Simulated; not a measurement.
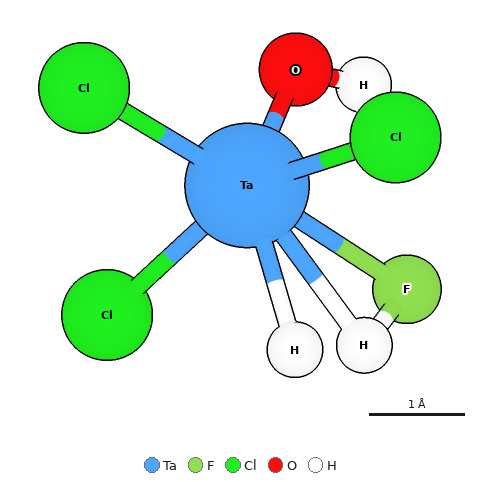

Fig. 1: The starting structure (ball-and-stick view, seen at a tilt). Sticks mark near contacts. Bond lengths as drawn: Cl–Ta 2.31 to 2.34 Å, F–H 1.12 Å, F–Ta 2.27 Å, H–O 0.98 Å, H–Ta 1.89 to 2.10 Å and O–Ta 1.88 Å.

# Molecular dynamics, with input and output: TaH3Cl3OF (part 1 of 3)

The run: molecular dynamics of TaH3Cl3OF. Method and program: RKS PBE/def2-SVP.

It belongs to a series of runs on one base structure; here: dynamics from the highest image of the converged band.

**What the program printed**
```
Engine: dft, x86_64-unknown-linux-gnu
Functional definition: PBE
  parameter kappa = 0.804
  parameter beta = 0.06672455060314922
  exchange = pbe_x(kappa = kappa, mu = beta*pi^2/3)
  correlation = pbe_c(beta = beta)
1354 factors; their error is unknown
mean field evaluation 1: about -43897.0488 eV, gradient 6.3e1 eV
mean field evaluation 2: about -43749.3967 eV, gradient 2.5e2 eV
mean field evaluation 4: about -43903.3999 eV, gradient 2.0e1 eV
mean field evaluation 8: about -43904.3519 eV, gradient 3.2e-1 eV
mean field evaluation 16: about -43904.2674 eV, gradient 1.5e-3 eV
mean field -43904.26738070 eV, -1613.4520668594 hartree, gradient 6.6e-5 eV, S^2 0.000000; 0 other end points of the search recorded, 0 dependent functions left out
the calculation of the forces begins
reference -43904.26744641 eV, -1613.4520692742 hartree; 42, 42 occupied and 87, 87 virtual orbitals, 1354 factors
md step     0: t =     0.00 fs  T =   300.0 K  F+E_penalty+E_count = -43904.26738070 eV  E_kin = 0.271446 eV  conserved = -43903.99593470 eV  (32 SCF iters)
these checks for a lower state are left out or cut short: starts, cluster_reference, orbital_swaps, neighbouring_geometries, increment
1354 factors; their error is unknown
mean field -43904.26229054 eV, -1613.4518797995 hartree, gradient 9.9e-6 eV, S^2 0.000000; 0 other end points of the search recorded, 0 dependent functions left out
the calculation of the forces begins
reference -43904.26235628 eV, -1613.4518822154 hartree; 42, 42 occupied and 87, 87 virtual orbitals, 1354 factors
md step     1: t =     0.50 fs  T =   294.5 K  F+E_penalty+E_count = -43904.26229054 eV  E_kin = 0.266443 eV  conserved = -43903.99584762 eV  (35 SCF iters)
[... from here on the SCF iterations and repeated set-up lines of each step are left out, up to the last step ...]
md step     2: t =     1.00 fs  T =   280.6 K  F+E_penalty+E_count = -43904.24941406 eV  E_kin = 0.253895 eV  conserved = -43903.99551882 eV  (35 SCF iters)
md step     3: t =     1.50 fs  T =   264.0 K  F+E_penalty+E_count = -43904.23398444 eV  E_kin = 0.238881 eV  conserved = -43903.99510317 eV  (35 SCF iters)
md step     4: t =     2.00 fs  T =   251.5 K  F+E_penalty+E_count = -43904.22241746 eV  E_kin = 0.227564 eV  conserved = -43903.99485364 eV  (36 SCF iters)
md step     5: t =     2.50 fs  T =   247.1 K  F+E_penalty+E_count = -43904.21852259 eV  E_kin = 0.223590 eV  conserved = -43903.99493212 eV  (35 SCF iters)
md step     6: t =     3.00 fs  T =   249.6 K  F+E_penalty+E_count = -43904.22112629 eV  E_kin = 0.225859 eV  conserved = -43903.99526693 eV  (34 SCF iters)
md step     7: t =     3.50 fs  T =   253.6 K  F+E_penalty+E_count = -43904.22511548 eV  E_kin = 0.229495 eV  conserved = -43903.99562081 eV  (33 SCF iters)
md step     8: t =     4.00 fs  T =   253.3 K  F+E_penalty+E_count = -43904.22494976 eV  E_kin = 0.229162 eV  conserved = -43903.99578781 eV  (34 SCF iters)
md step     9: t =     4.50 fs  T =   245.5 K  F+E_penalty+E_count = -43904.21782102 eV  E_kin = 0.222107 eV  conserved = -43903.99571439 eV  (33 SCF iters)
md step    10: t =     5.00 fs  T =   231.1 K  F+E_penalty+E_count = -43904.20460873 eV  E_kin = 0.209132 eV  conserved = -43903.99547641 eV  (34 SCF iters)
md step    11: t =     5.50 fs  T =   214.0 K  F+E_penalty+E_count = -43904.18883389 eV  E_kin = 0.193639 eV  conserved = -43903.99519480 eV  (34 SCF iters)
md step    12: t =     6.00 fs  T =   198.8 K  F+E_penalty+E_count = -43904.17482150 eV  E_kin = 0.179850 eV  conserved = -43903.99497192 eV  (35 SCF iters)
md step    13: t =     6.50 fs  T =   189.2 K  F+E_penalty+E_count = -43904.16606328 eV  E_kin = 0.171194 eV  conserved = -43903.99486935 eV  (36 SCF iters)
md step    14: t =     7.00 fs  T =   187.1 K  F+E_penalty+E_count = -43904.16418194 eV  E_kin = 0.169271 eV  conserved = -43903.99491113 eV  (34 SCF iters)
md step    15: t =     7.50 fs  T =   191.7 K  F+E_penalty+E_count = -43904.16851648 eV  E_kin = 0.173428 eV  conserved = -43903.99508825 eV  (36 SCF iters)
md step    16: t =     8.00 fs  T =   199.9 K  F+E_penalty+E_count = -43904.17627462 eV  E_kin = 0.180917 eV  conserved = -43903.99535774 eV  (34 SCF iters)
md step    17: t =     8.50 fs  T =   207.4 K  F+E_penalty+E_count = -43904.18326177 eV  E_kin = 0.187624 eV  conserved = -43903.99563813 eV  (34 SCF iters)
md step    18: t =     9.00 fs  T =   209.3 K  F+E_penalty+E_count = -43904.18522216 eV  E_kin = 0.189408 eV  conserved = -43903.99581455 eV  (34 SCF iters)
md step    19: t =     9.50 fs  T =   203.2 K  F+E_penalty+E_count = -43904.17964053 eV  E_kin = 0.183864 eV  conserved = -43903.99577645 eV  (34 SCF iters)
md step    20: t =    10.00 fs  T =   189.9 K  F+E_penalty+E_count = -43904.16736587 eV  E_kin = 0.171869 eV  conserved = -43903.99549710 eV  (34 SCF iters)
md step    21: t =    10.50 fs  T =   174.4 K  F+E_penalty+E_count = -43904.15289273 eV  E_kin = 0.157793 eV  conserved = -43903.99509959 eV  (35 SCF iters)
md step    22: t =    11.00 fs  T =   163.1 K  F+E_penalty+E_count = -43904.14238181 eV  E_kin = 0.147558 eV  conserved = -43903.99482393 eV  (34 SCF iters)
md step    23: t =    11.50 fs  T =   160.5 K  F+E_penalty+E_count = -43904.14004132 eV  E_kin = 0.145183 eV  conserved = -43903.99485797 eV  (34 SCF iters)
md step    24: t =    12.00 fs  T =   166.0 K  F+E_penalty+E_count = -43904.14535993 eV  E_kin = 0.150185 eV  conserved = -43903.99517485 eV  (34 SCF iters)
md step    25: t =    12.50 fs  T =   174.6 K  F+E_penalty+E_count = -43904.15349629 eV  E_kin = 0.157938 eV  conserved = -43903.99555828 eV  (35 SCF iters)
md step    26: t =    13.00 fs  T =   179.8 K  F+E_penalty+E_count = -43904.15847269 eV  E_kin = 0.162687 eV  conserved = -43903.99578556 eV  (34 SCF iters)
md step    27: t =    13.50 fs  T =   177.7 K  F+E_penalty+E_count = -43904.15656440 eV  E_kin = 0.160794 eV  conserved = -43903.99577046 eV  (35 SCF iters)
md step    28: t =    14.00 fs  T =   168.2 K  F+E_penalty+E_count = -43904.14773306 eV  E_kin = 0.152166 eV  conserved = -43903.99556690 eV  (35 SCF iters)
md step    29: t =    14.50 fs  T =   154.3 K  F+E_penalty+E_count = -43904.13493221 eV  E_kin = 0.139641 eV  conserved = -43903.99529125 eV  (34 SCF iters)
md step    30: t =    15.00 fs  T =   140.7 K  F+E_penalty+E_count = -43904.12237186 eV  E_kin = 0.127322 eV  conserved = -43903.99504950 eV  (34 SCF iters)
md step    31: t =    15.50 fs  T =   131.4 K  F+E_penalty+E_count = -43904.11381959 eV  E_kin = 0.118907 eV  conserved = -43903.99491297 eV  (34 SCF iters)
md step    32: t =    16.00 fs  T =   128.8 K  F+E_penalty+E_count = -43904.11142829 eV  E_kin = 0.116514 eV  conserved = -43903.99491416 eV  (34 SCF iters)
md step    33: t =    16.50 fs  T =   132.8 K  F+E_penalty+E_count = -43904.11518050 eV  E_kin = 0.120128 eV  conserved = -43903.99505277 eV  (36 SCF iters)
md step    34: t =    17.00 fs  T =   141.0 K  F+E_penalty+E_count = -43904.12289302 eV  E_kin = 0.127597 eV  conserved = -43903.99529596 eV  (35 SCF iters)
md step    35: t =    17.50 fs  T =   149.4 K  F+E_penalty+E_count = -43904.13077756 eV  E_kin = 0.135204 eV  conserved = -43903.99557366 eV  (36 SCF iters)
md step    36: t =    18.00 fs  T =   153.4 K  F+E_penalty+E_count = -43904.13460154 eV  E_kin = 0.138821 eV  conserved = -43903.99578035 eV  (36 SCF iters)
md step    37: t =    18.50 fs  T =   149.8 K  F+E_penalty+E_count = -43904.13136629 eV  E_kin = 0.135564 eV  conserved = -43903.99580220 eV  (35 SCF iters)
md step    38: t =    19.00 fs  T =   138.6 K  F+E_penalty+E_count = -43904.12101500 eV  E_kin = 0.125430 eV  conserved = -43903.99558540 eV  (33 SCF iters)
md step    39: t =    19.50 fs  T =   123.7 K  F+E_penalty+E_count = -43904.10713528 eV  E_kin = 0.111924 eV  conserved = -43903.99521094 eV  (34 SCF iters)
md step    40: t =    20.00 fs  T =   111.3 K  F+E_penalty+E_count = -43904.09560200 eV  E_kin = 0.100708 eV  conserved = -43903.99489401 eV  (35 SCF iters)
md step    41: t =    20.50 fs  T =   106.6 K  F+E_penalty+E_count = -43904.09130261 eV  E_kin = 0.096457 eV  conserved = -43903.99484577 eV  (33 SCF iters)
md step    42: t =    21.00 fs  T =   110.4 K  F+E_penalty+E_count = -43904.09501005 eV  E_kin = 0.099913 eV  conserved = -43903.99509696 eV  (34 SCF iters)
md step    43: t =    21.50 fs  T =   118.8 K  F+E_penalty+E_count = -43904.10293405 eV  E_kin = 0.107466 eV  conserved = -43903.99546840 eV  (34 SCF iters)
md step    44: t =    22.00 fs  T =   125.6 K  F+E_penalty+E_count = -43904.10935418 eV  E_kin = 0.113628 eV  conserved = -43903.99572637 eV  (35 SCF iters)
md step    45: t =    22.50 fs  T =   126.4 K  F+E_penalty+E_count = -43904.11013912 eV  E_kin = 0.114391 eV  conserved = -43903.99574787 eV  (33 SCF iters)
md step    46: t =    23.00 fs  T =   120.6 K  F+E_penalty+E_count = -43904.10471192 eV  E_kin = 0.109153 eV  conserved = -43903.99555932 eV  (33 SCF iters)
md step    47: t =    23.50 fs  T =   111.1 K  F+E_penalty+E_count = -43904.09578256 eV  E_kin = 0.100512 eV  conserved = -43903.99527089 eV  (33 SCF iters)
md step    48: t =    24.00 fs  T =   102.5 K  F+E_penalty+E_count = -43904.08772073 eV  E_kin = 0.092720 eV  conserved = -43903.99500098 eV  (33 SCF iters)
md step    49: t =    24.50 fs  T =    99.3 K  F+E_penalty+E_count = -43904.08471169 eV  E_kin = 0.089878 eV  conserved = -43903.99483392 eV  (33 SCF iters)
md step    50: t =    25.00 fs  T =   104.5 K  F+E_penalty+E_count = -43904.08937767 eV  E_kin = 0.094565 eV  conserved = -43903.99481260 eV  (33 SCF iters)
md step    51: t =    25.50 fs  T =   118.4 K  F+E_penalty+E_count = -43904.10205342 eV  E_kin = 0.107111 eV  conserved = -43903.99494258 eV  (33 SCF iters)
md step    52: t =    26.00 fs  T =   138.7 K  F+E_penalty+E_count = -43904.12068710 eV  E_kin = 0.125492 eV  conserved = -43903.99519556 eV  (33 SCF iters)
md step    53: t =    26.50 fs  T =   161.1 K  F+E_penalty+E_count = -43904.14131740 eV  E_kin = 0.145810 eV  conserved = -43903.99550722 eV  (34 SCF iters)
md step    54: t =    27.00 fs  T =   180.5 K  F+E_penalty+E_count = -43904.15912897 eV  E_kin = 0.163349 eV  conserved = -43903.99577958 eV  (34 SCF iters)
md step    55: t =    27.50 fs  T =   192.5 K  F+E_penalty+E_count = -43904.17003418 eV  E_kin = 0.174139 eV  conserved = -43903.99589565 eV  (34 SCF iters)
md step    56: t =    28.00 fs  T =   195.3 K  F+E_penalty+E_count = -43904.17247478 eV  E_kin = 0.176704 eV  conserved = -43903.99577054 eV  (33 SCF iters)
md step    57: t =    28.50 fs  T =   191.4 K  F+E_penalty+E_count = -43904.16863572 eV  E_kin = 0.173209 eV  conserved = -43903.99542667 eV  (33 SCF iters)
md step    58: t =    29.00 fs  T =   186.7 K  F+E_penalty+E_count = -43904.16396844 eV  E_kin = 0.168936 eV  conserved = -43903.99503268 eV  (34 SCF iters)
md step    59: t =    29.50 fs  T =   187.6 K  F+E_penalty+E_count = -43904.16456243 eV  E_kin = 0.169739 eV  conserved = -43903.99482309 eV  (34 SCF iters)
md step    60: t =    30.00 fs  T =   197.5 K  F+E_penalty+E_count = -43904.17363667 eV  E_kin = 0.178715 eV  conserved = -43903.99492194 eV  (35 SCF iters)
md step    61: t =    30.50 fs  T =   214.9 K  F+E_penalty+E_count = -43904.18970504 eV  E_kin = 0.194465 eV  conserved = -43903.99523991 eV  (34 SCF iters)
md step    62: t =    31.00 fs  T =   234.7 K  F+E_penalty+E_count = -43904.20788647 eV  E_kin = 0.212329 eV  conserved = -43903.99555715 eV  (35 SCF iters)
md step    63: t =    31.50 fs  T =   251.4 K  F+E_penalty+E_count = -43904.22316283 eV  E_kin = 0.227460 eV  conserved = -43903.99570253 eV  (34 SCF iters)
md step    64: t =    32.00 fs  T =   262.3 K  F+E_penalty+E_count = -43904.23302586 eV  E_kin = 0.237380 eV  conserved = -43903.99564633 eV  (34 SCF iters)
md step    65: t =    32.50 fs  T =   268.1 K  F+E_penalty+E_count = -43904.23806987 eV  E_kin = 0.242602 eV  conserved = -43903.99546827 eV  (34 SCF iters)
md step    66: t =    33.00 fs  T =   271.4 K  F+E_penalty+E_count = -43904.24088552 eV  E_kin = 0.245607 eV  conserved = -43903.99527849 eV  (34 SCF iters)
md step    67: t =    33.50 fs  T =   275.5 K  F+E_penalty+E_count = -43904.24440174 eV  E_kin = 0.249243 eV  conserved = -43903.99515853 eV  (34 SCF iters)
md step    68: t =    34.00 fs  T =   282.3 K  F+E_penalty+E_count = -43904.25059388 eV  E_kin = 0.255454 eV  conserved = -43903.99513987 eV  (34 SCF iters)
md step    69: t =    34.50 fs  T =   292.6 K  F+E_penalty+E_count = -43904.25994106 eV  E_kin = 0.264735 eV  conserved = -43903.99520573 eV  (34 SCF iters)
md step    70: t =    35.00 fs  T =   305.4 K  F+E_penalty+E_count = -43904.27162581 eV  E_kin = 0.276315 eV  conserved = -43903.99531076 eV  (33 SCF iters)
md step    71: t =    35.50 fs  T =   319.2 K  F+E_penalty+E_count = -43904.28420745 eV  E_kin = 0.288803 eV  conserved = -43903.99540487 eV  (33 SCF iters)
md step    72: t =    36.00 fs  T =   332.6 K  F+E_penalty+E_count = -43904.29636436 eV  E_kin = 0.300902 eV  conserved = -43903.99546270 eV  (34 SCF iters)
md step    73: t =    36.50 fs  T =   344.6 K  F+E_penalty+E_count = -43904.30730202 eV  E_kin = 0.311815 eV  conserved = -43903.99548654 eV  (33 SCF iters)
md step    74: t =    37.00 fs  T =   355.1 K  F+E_penalty+E_count = -43904.31677935 eV  E_kin = 0.321302 eV  conserved = -43903.99547738 eV  (34 SCF iters)
md step    75: t =    37.50 fs  T =   364.4 K  F+E_penalty+E_count = -43904.32513009 eV  E_kin = 0.329716 eV  conserved = -43903.99541423 eV  (34 SCF iters)
md step    76: t =    38.00 fs  T =   373.8 K  F+E_penalty+E_count = -43904.33351704 eV  E_kin = 0.338227 eV  conserved = -43903.99529040 eV  (33 SCF iters)
md step    77: t =    38.50 fs  T =   385.4 K  F+E_penalty+E_count = -43904.34390472 eV  E_kin = 0.348733 eV  conserved = -43903.99517147 eV  (33 SCF iters)
md step    78: t =    39.00 fs  T =   401.1 K  F+E_penalty+E_count = -43904.35804724 eV  E_kin = 0.362885 eV  conserved = -43903.99516186 eV  (34 SCF iters)
md step    79: t =    39.50 fs  T =   420.7 K  F+E_penalty+E_count = -43904.37598960 eV  E_kin = 0.380694 eV  conserved = -43903.99529609 eV  (33 SCF iters)
md step    80: t =    40.00 fs  T =   442.2 K  F+E_penalty+E_count = -43904.39562061 eV  E_kin = 0.400136 eV  conserved = -43903.99548416 eV  (33 SCF iters)
md step    81: t =    40.50 fs  T =   462.4 K  F+E_penalty+E_count = -43904.41400035 eV  E_kin = 0.418409 eV  conserved = -43903.99559146 eV  (34 SCF iters)
md step    82: t =    41.00 fs  T =   479.4 K  F+E_penalty+E_count = -43904.42934988 eV  E_kin = 0.433796 eV  conserved = -43903.99555357 eV  (34 SCF iters)
md step    83: t =    41.50 fs  T =   493.6 K  F+E_penalty+E_count = -43904.44205612 eV  E_kin = 0.446645 eV  conserved = -43903.99541145 eV  (33 SCF iters)
md step    84: t =    42.00 fs  T =   507.1 K  F+E_penalty+E_count = -43904.45412249 eV  E_kin = 0.458857 eV  conserved = -43903.99526530 eV  (33 SCF iters)
md step    85: t =    42.50 fs  T =   522.2 K  F+E_penalty+E_count = -43904.46770674 eV  E_kin = 0.472502 eV  conserved = -43903.99520466 eV  (34 SCF iters)
md step    86: t =    43.00 fs  T =   539.9 K  F+E_penalty+E_count = -43904.48377895 eV  E_kin = 0.488519 eV  conserved = -43903.99526030 eV  (34 SCF iters)
md step    87: t =    43.50 fs  T =   559.5 K  F+E_penalty+E_count = -43904.50166452 eV  E_kin = 0.506279 eV  conserved = -43903.99538535 eV  (34 SCF iters)
md step    88: t =    44.00 fs  T =   579.4 K  F+E_penalty+E_count = -43904.51975681 eV  E_kin = 0.524281 eV  conserved = -43903.99547540 eV  (34 SCF iters)
md step    89: t =    44.50 fs  T =   598.6 K  F+E_penalty+E_count = -43904.53704617 eV  E_kin = 0.541604 eV  conserved = -43903.99544218 eV  (34 SCF iters)
md step    90: t =    45.00 fs  T =   617.8 K  F+E_penalty+E_count = -43904.55432768 eV  E_kin = 0.559013 eV  conserved = -43903.99531468 eV  (34 SCF iters)
md step    91: t =    45.50 fs  T =   639.2 K  F+E_penalty+E_count = -43904.57364481 eV  E_kin = 0.578385 eV  conserved = -43903.99526014 eV  (34 SCF iters)
md step    92: t =    46.00 fs  T =   663.6 K  F+E_penalty+E_count = -43904.59582115 eV  E_kin = 0.600394 eV  conserved = -43903.99542737 eV  (35 SCF iters)
md step    93: t =    46.50 fs  T =   688.2 K  F+E_penalty+E_count = -43904.61842092 eV  E_kin = 0.622685 eV  conserved = -43903.99573585 eV  (34 SCF iters)
md step    94: t =    47.00 fs  T =   708.5 K  F+E_penalty+E_count = -43904.63697747 eV  E_kin = 0.641061 eV  conserved = -43903.99591652 eV  (33 SCF iters)
md step    95: t =    47.50 fs  T =   721.8 K  F+E_penalty+E_count = -43904.64887887 eV  E_kin = 0.653092 eV  conserved = -43903.99578662 eV  (34 SCF iters)
md step    96: t =    48.00 fs  T =   730.1 K  F+E_penalty+E_count = -43904.65601058 eV  E_kin = 0.660572 eV  conserved = -43903.99543863 eV  (33 SCF iters)
md step    97: t =    48.50 fs  T =   738.7 K  F+E_penalty+E_count = -43904.66348984 eV  E_kin = 0.668359 eV  conserved = -43903.99513053 eV  (34 SCF iters)
md step    98: t =    49.00 fs  T =   752.5 K  F+E_penalty+E_count = -43904.67592559 eV  E_kin = 0.680878 eV  conserved = -43903.99504725 eV  (33 SCF iters)
md step    99: t =    49.50 fs  T =   773.0 K  F+E_penalty+E_count = -43904.69462141 eV  E_kin = 0.699439 eV  conserved = -43903.99518232 eV  (32 SCF iters)
md step   100: t =    50.00 fs  T =   798.1 K  F+E_penalty+E_count = -43904.71751926 eV  E_kin = 0.722106 eV  conserved = -43903.99541375 eV  (34 SCF iters)
md step   101: t =    50.50 fs  T =   823.7 K  F+E_penalty+E_count = -43904.74093021 eV  E_kin = 0.745294 eV  conserved = -43903.99563642 eV  (33 SCF iters)
md step   102: t =    51.00 fs  T =   845.9 K  F+E_penalty+E_count = -43904.76118624 eV  E_kin = 0.765379 eV  conserved = -43903.99580740 eV  (34 SCF iters)
md step   103: t =    51.50 fs  T =   861.6 K  F+E_penalty+E_count = -43904.77547676 eV  E_kin = 0.779576 eV  conserved = -43903.99590031 eV  (34 SCF iters)
md step   104: t =    52.00 fs  T =   869.3 K  F+E_penalty+E_count = -43904.78244023 eV  E_kin = 0.786590 eV  conserved = -43903.99585002 eV  (34 SCF iters)
md step   105: t =    52.50 fs  T =   870.5 K  F+E_penalty+E_count = -43904.78318916 eV  E_kin = 0.787608 eV  conserved = -43903.99558149 eV  (33 SCF iters)
md step   106: t =    53.00 fs  T =   869.9 K  F+E_penalty+E_count = -43904.78226029 eV  E_kin = 0.787123 eV  conserved = -43903.99513685 eV  (33 SCF iters)
md step   107: t =    53.50 fs  T =   875.2 K  F+E_penalty+E_count = -43904.78667629 eV  E_kin = 0.791902 eV  conserved = -43903.99477397 eV  (32 SCF iters)
md step   108: t =    54.00 fs  T =   892.0 K  F+E_penalty+E_count = -43904.80193752 eV  E_kin = 0.807114 eV  conserved = -43903.99482394 eV  (32 SCF iters)
md step   109: t =    54.50 fs  T =   919.3 K  F+E_penalty+E_count = -43904.82719917 eV  E_kin = 0.831843 eV  conserved = -43903.99535613 eV  (33 SCF iters)
md step   110: t =    55.00 fs  T =   948.6 K  F+E_penalty+E_count = -43904.85438349 eV  E_kin = 0.858331 eV  conserved = -43903.99605214 eV  (33 SCF iters)
md step   111: t =    55.50 fs  T =   968.7 K  F+E_penalty+E_count = -43904.87293327 eV  E_kin = 0.876461 eV  conserved = -43903.99647207 eV  (33 SCF iters)
md step   112: t =    56.00 fs  T =   972.6 K  F+E_penalty+E_count = -43904.87643282 eV  E_kin = 0.880052 eV  conserved = -43903.99638128 eV  (32 SCF iters)
md step   113: t =    56.50 fs  T =   962.0 K  F+E_penalty+E_count = -43904.86627139 eV  E_kin = 0.870422 eV  conserved = -43903.99584940 eV  (33 SCF iters)
```

Timing: the PBE/def2-SVP dynamics run behind this (9 atoms in its input) took 9.5 min of wall time on 4 threads of AMD EPYC 7R43 (Zen 3), with a peak memory of 0.23 GiB. Command: `dft run input.yaml --threads 4 --pin off --max-ram 5120MiB --backend cpu --events-out ev --progress --plain --runs-dir out`. The host was shared, and the program was a development build.
